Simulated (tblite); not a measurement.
# CH6ClNSi (SMILES C[SiH](N)Cl), step by step

Aim: energy and gradient (GFN2-xTB), then energy and forces (GFN2-xTB), then energy and gradient, then energy and gradient, then energy and forces of CH6ClNSi. The setting varied is the accuracy. Input form: an ASE script.

The calculation is run with tblite 0.8.0.

6 further runs of the same task are left out: 6 set aside as unsound or not needed.

### 1 The system as given

CH6ClNSi has 10 atoms, charge 0, and is taken as a singlet. As SMILES, `C[SiH](N)Cl`. The coordinates come from a PBE0-D4/def2-TZVP relaxation. This is one conformer, not always the lowest.

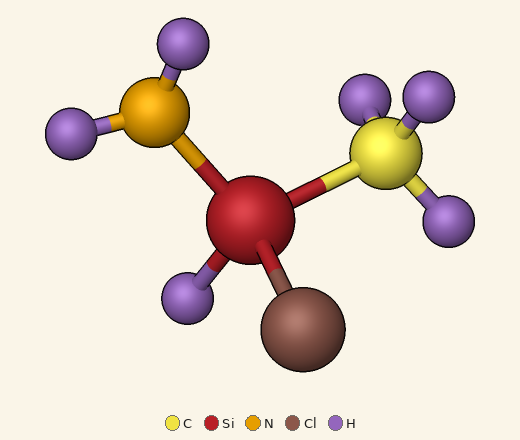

Viewed from a chosen angle; carbon yellow, silicon red, nitrogen amber, chlorine brown, hydrogen purple.

### 2 Energy and gradient at GFN2-xTB (GBe ε = 20.7, accuracy 3, born kernel still) (run 4)

run.py

```python
import json
import numpy as np
from ase import Atoms
from ase.units import Bohr
from tblite.ase import TBLite
from ase.units import kJ, mol as mol_
from ase.units import Debye

system = Atoms(["C", "Si", "N", "Cl", "H", "H", "H", "H", "H", "H"], positions=Bohr * np.array([
    [-1.746674, 1.814704, -0.811826],
    [-0.105069, -1.204889, -0.138706],
    [2.269183, -0.716584, 1.985724],
    [1.124198, -2.631444, -3.591991],
    [-3.250329, 1.529733, -2.195106],
    [-2.569083, 2.588358, 0.916517],
    [-0.428779, 3.201763, -1.590016],
    [-1.769729, -3.192692, 0.911982],
    [3.491269, 0.723009, 1.734013],
    [3.142048, -2.208523, 2.785078],
]))
start = system.get_positions()

system.calc = TBLite(
    method="GFN2-xTB",
    multiplicity=1,
    accuracy=3,
    solvation=("gbe", 20.7, "still"),
)
print(f"E: {system.get_potential_energy() / (kJ / mol_):.6f} kJ/mol")
print(f"Dipole: {np.linalg.norm(system.get_dipole_moment()) / Debye:.4f} D")
for a, q in zip(system, system.get_charges()):
    print(f"{a.symbol}{a.index + 1} {q:+.4f}")
print("Forces (eV/angstrom):")
for a, F in zip(system, system.get_forces()):
    print(f"{a.symbol:<2} {F[0]:11.6f} {F[1]:11.6f} {F[2]:11.6f}")
json.dump(dict(energy=system.get_potential_energy(), forces=system.get_forces().tolist(), dipole=system.get_dipole_moment().tolist(), charges=system.get_charges().tolist(),
               symbols=system.get_chemical_symbols(), start=start.tolist(), final=system.positions.tolist()), open("results.json", "w"))
```

The run is started by

```
python run.py
```

What it wrote:

```text
------------------------------------------------------------
  cycle        total energy    energy error   density error
------------------------------------------------------------
      1     -14.21896225193  -1.4354204E+01   2.5404746E-01
      2     -14.43188436301  -2.1292211E-01   8.6512686E-02
      3     -14.45194596556  -2.0061603E-02   7.1890958E-02
      4     -14.45860414841  -6.6581829E-03   2.8963950E-02
      5     -14.45691345785   1.6906906E-03   2.4614765E-02
      6     -14.45986201267  -2.9485548E-03   7.2720136E-03
      7     -14.45986720787  -5.1952055E-06   3.5699333E-03
      8     -14.45990087934  -3.3671471E-05   1.9608021E-03
      9     -14.45991440970  -1.3530360E-05   1.4159143E-03
     10     -14.45992367786  -9.2681554E-06   5.4538091E-04
     11     -14.45992352877   1.4908811E-07   5.3778695E-04
     12     -14.45992457985  -1.0510771E-06   1.7935113E-04
     13     -14.45992474654  -1.6669173E-07   3.0382640E-05
------------------------------------------------------------

 total:                                   0.013 sec
E: -37964.527198 kJ/mol
Dipole: 2.8952 D
C1 -0.1957
Si2 +0.5466
N3 -0.3835
Cl4 -0.3920
H5 +0.0329
H6 +0.0391
H7 +0.0427
H8 -0.0535
H9 +0.1843
H10 +0.1791
Forces (eV/angstrom):
C    -0.315781    0.745921   -0.142554
Si   -0.139083   -1.103111    0.312742
N     0.122094   -0.001258    0.079347
Cl    0.053213   -0.054455   -0.089418
H     0.084824    0.143250    0.152496
H     0.063527   -0.016398   -0.294758
H    -0.222382   -0.006166    0.071628
H     0.264762    0.248810   -0.149157
H     0.040621    0.007499    0.059280
H     0.048206    0.035908    0.000394
```

Run time: 0.47 s. Hardware: 1 thread of Intel Xeon at 2.50GHz (Skylake/Cascade Lake), shared host.

### 3 Energy and forces at GFN2-xTB (GBe ε = 20.7, born kernel still) (run 5)

calc.py

```python
# GFN2-xTB energy and gradient with ASE
import json
import numpy as np
from ase import Atoms
from ase.units import Bohr
from tblite.ase import TBLite
from ase.units import Hartree
from ase.units import Debye

molecule = Atoms(["C", "Si", "N", "Cl", "H", "H", "H", "H", "H", "H"], positions=Bohr * np.array([
    [-1.746674, 1.814704, -0.811826],
    [-0.105069, -1.204889, -0.138706],
    [2.269183, -0.716584, 1.985724],
    [1.124198, -2.631444, -3.591991],
    [-3.250329, 1.529733, -2.195106],
    [-2.569083, 2.588358, 0.916517],
    [-0.428779, 3.201763, -1.590016],
    [-1.769729, -3.192692, 0.911982],
    [3.491269, 0.723009, 1.734013],
    [3.142048, -2.208523, 2.785078],
]))
start = molecule.get_positions()

molecule.calc = TBLite(method="GFN2-xTB", accuracy=1, solvation=("gbe", 20.7, "still"))
print(f"Energy: {molecule.get_potential_energy() / Hartree:.6f} Eh")
print(f"Dipole: {np.linalg.norm(molecule.get_dipole_moment()) / Debye:.4f} D")
for a, q in zip(molecule, molecule.get_charges()):
    print(f"{a.symbol}{a.index + 1} {q:+.4f}")
print("Forces (eV/angstrom):")
for a, F in zip(molecule, molecule.get_forces()):
    print(f"{a.symbol:<2} {F[0]:11.6f} {F[1]:11.6f} {F[2]:11.6f}")
json.dump(dict(energy=molecule.get_potential_energy(), forces=molecule.get_forces().tolist(), dipole=molecule.get_dipole_moment().tolist(), charges=molecule.get_charges().tolist(),
               symbols=molecule.get_chemical_symbols(), start=start.tolist(), final=molecule.positions.tolist()), open("results.json", "w"))
```

The run is started by

```
python calc.py
```

What it wrote:

```text
------------------------------------------------------------
  cycle        total energy    energy error   density error
------------------------------------------------------------
      1     -14.21896225193  -1.4354204E+01   2.5404746E-01
      2     -14.43188436301  -2.1292211E-01   8.6512686E-02
      3     -14.45194596556  -2.0061603E-02   7.1890958E-02
      4     -14.45860414841  -6.6581829E-03   2.8963950E-02
      5     -14.45691345785   1.6906906E-03   2.4614765E-02
      6     -14.45986201267  -2.9485548E-03   7.2720136E-03
      7     -14.45986720787  -5.1952055E-06   3.5699333E-03
      8     -14.45990087934  -3.3671471E-05   1.9608021E-03
      9     -14.45991440970  -1.3530360E-05   1.4159143E-03
     10     -14.45992367786  -9.2681554E-06   5.4538091E-04
     11     -14.45992352877   1.4908811E-07   5.3778695E-04
     12     -14.45992457985  -1.0510771E-06   1.7935113E-04
     13     -14.45992474654  -1.6669173E-07   3.0382640E-05
     14     -14.45992475024  -3.6993466E-09   1.6412269E-05
------------------------------------------------------------

 total:                                   0.012 sec
Energy: -14.459925 Eh
Dipole: 2.8951 D
C1 -0.1957
Si2 +0.5467
N3 -0.3835
Cl4 -0.3920
H5 +0.0329
H6 +0.0391
H7 +0.0427
H8 -0.0535
H9 +0.1843
H10 +0.1791
Forces (eV/angstrom):
C    -0.315756    0.745887   -0.142543
Si   -0.139290   -1.103043    0.312788
N     0.122181   -0.001268    0.079343
Cl    0.053275   -0.054489   -0.089507
H     0.084846    0.143244    0.152513
H     0.063541   -0.016406   -0.294777
H    -0.222397   -0.006174    0.071639
H     0.264782    0.248828   -0.149157
H     0.040617    0.007492    0.059298
H     0.048200    0.035928    0.000404
```

It took 0.37 s on 1 thread of Intel Xeon at 2.50GHz (Skylake/Cascade Lake), shared host.

Runs 6 to 7 aren't shown in full; the table further down has their settings and results.

### 4 Energy and forces at GFN2-xTB (GBe ε = 20.7, born kernel still) (run 8)

script.py

```python
import json
import numpy as np
from ase import Atoms
from ase.units import Bohr
from tblite.ase import TBLite
from ase.units import kJ, mol as mol_
from ase.units import Debye

system = Atoms(["C", "Si", "N", "Cl", "H", "H", "H", "H", "H", "H"], positions=Bohr * np.array([
    [-1.746674, 1.814704, -0.811826],
    [-0.105069, -1.204889, -0.138706],
    [2.269183, -0.716584, 1.985724],
    [1.124198, -2.631444, -3.591991],
    [-3.250329, 1.529733, -2.195106],
    [-2.569083, 2.588358, 0.916517],
    [-0.428779, 3.201763, -1.590016],
    [-1.769729, -3.192692, 0.911982],
    [3.491269, 0.723009, 1.734013],
    [3.142048, -2.208523, 2.785078],
]))
start = system.get_positions()

system.calc = TBLite(
    method="GFN2-xTB",
    charge=0,
    accuracy=0.01,
    solvation=("gbe", 20.7, "still"),
)
print(f"Energy: {system.get_potential_energy() / (kJ / mol_):.6f} kJ/mol")
print(f"Dipole: {np.linalg.norm(system.get_dipole_moment()) / Debye:.4f} D")
for a, q in zip(system, system.get_charges()):
    print(f"{a.symbol}{a.index + 1} {q:+.4f}")
print("Forces (eV/angstrom):")
for a, F in zip(system, system.get_forces()):
    print(f"{a.symbol:<2} {F[0]:11.6f} {F[1]:11.6f} {F[2]:11.6f}")
json.dump(dict(energy=system.get_potential_energy(), forces=system.get_forces().tolist(), dipole=system.get_dipole_moment().tolist(), charges=system.get_charges().tolist(),
               symbols=system.get_chemical_symbols(), start=start.tolist(), final=system.positions.tolist()), open("results.json", "w"))
```

The run is started by

```
python script.py
```

What it wrote:

```text
------------------------------------------------------------
  cycle        total energy    energy error   density error
------------------------------------------------------------
      1     -14.21896225193  -1.4354204E+01   2.5404746E-01
      2     -14.43188436301  -2.1292211E-01   8.6512686E-02
      3     -14.45194596556  -2.0061603E-02   7.1890958E-02
      4     -14.45860414841  -6.6581829E-03   2.8963950E-02
      5     -14.45691345785   1.6906906E-03   2.4614765E-02
      6     -14.45986201267  -2.9485548E-03   7.2720136E-03
      7     -14.45986720787  -5.1952055E-06   3.5699333E-03
      8     -14.45990087934  -3.3671471E-05   1.9608021E-03
      9     -14.45991440970  -1.3530360E-05   1.4159143E-03
     10     -14.45992367786  -9.2681554E-06   5.4538091E-04
     11     -14.45992352877   1.4908811E-07   5.3778695E-04
     12     -14.45992457985  -1.0510771E-06   1.7935113E-04
     13     -14.45992474654  -1.6669173E-07   3.0382640E-05
     14     -14.45992475024  -3.6993466E-09   1.6412269E-05
     15     -14.45992475078  -5.3739591E-10   5.1678367E-06
     16     -14.45992475082  -4.4842352E-11   2.2497978E-06
     17     -14.45992475085  -2.7039704E-11   1.0092321E-06
     18     -14.45992475085  -4.0305537E-12   1.6636289E-07
------------------------------------------------------------

 total:                                   0.014 sec
Energy: -37964.527210 kJ/mol
Dipole: 2.8951 D
C1 -0.1957
Si2 +0.5467
N3 -0.3835
Cl4 -0.3920
H5 +0.0329
H6 +0.0391
H7 +0.0427
H8 -0.0535
H9 +0.1843
H10 +0.1791
Forces (eV/angstrom):
C    -0.315758    0.745882   -0.142535
Si   -0.139440   -1.103028    0.312819
N     0.122240   -0.001280    0.079327
Cl    0.053335   -0.054524   -0.089597
H     0.084863    0.143237    0.152519
H     0.063546   -0.016398   -0.294780
H    -0.222403   -0.006164    0.071640
H     0.264784    0.248836   -0.149136
H     0.040628    0.007510    0.059320
H     0.048203    0.035928    0.000423
```

Wall time 0.43 s (1 thread of Intel Xeon at 2.50GHz (Skylake/Cascade Lake), shared host).

### 5 Overview of the runs

```
run                                                   level  accuracy  energy (Eh)  dipole moment (D)  largest force (eV/Å)  wall time
  4  GFN2-xTB (GBe ε = 20.7, accuracy 3, born kernel still)         3   -14.459925               2.90                 1.155     0.47 s
  5              GFN2-xTB (GBe ε = 20.7, born kernel still)         1   -14.459925               2.90                 1.155     0.37 s
  6              GFN2-xTB (GBe ε = 20.7, born kernel still)       0.3   -14.459925               2.90                 1.155     0.37 s
  7              GFN2-xTB (GBe ε = 20.7, born kernel still)       0.1   -14.459925               2.90                 1.155     0.38 s
  8              GFN2-xTB (GBe ε = 20.7, born kernel still)      0.01   -14.459925               2.90                 1.155     0.43 s
```

Convergence of the total energy of singlet CH6ClNSi with the accuracy, against the last point:

```
accuracy  from the last (mEh)  wall time
       3               +0.000     0.47 s
       1               +0.000     0.37 s
     0.3               +0.000     0.37 s
     0.1               +0.000     0.38 s
    0.01               +0.000     0.43 s
```

Convergence of the dipole moment of singlet CH6ClNSi with the accuracy, against the last point:

```
accuracy  from the last (D)  wall time
       3            +0.0001     0.47 s
       1            -0.0000     0.37 s
     0.3            +0.0000     0.37 s
     0.1            +0.0000     0.38 s
    0.01            +0.0000     0.43 s
```

### 6 Outcome

```
                                 quantity         value
            run 8, GFN2-xTB: total energy  -14.45992 Eh
           run 8, GFN2-xTB: dipole moment        2.90 D
run 8, GFN2-xTB: largest force on an atom    1.155 eV/Å
```

The total energy agrees within 0.001 eV over the runs. All runs together took 2 s, the longest 0.47 s.
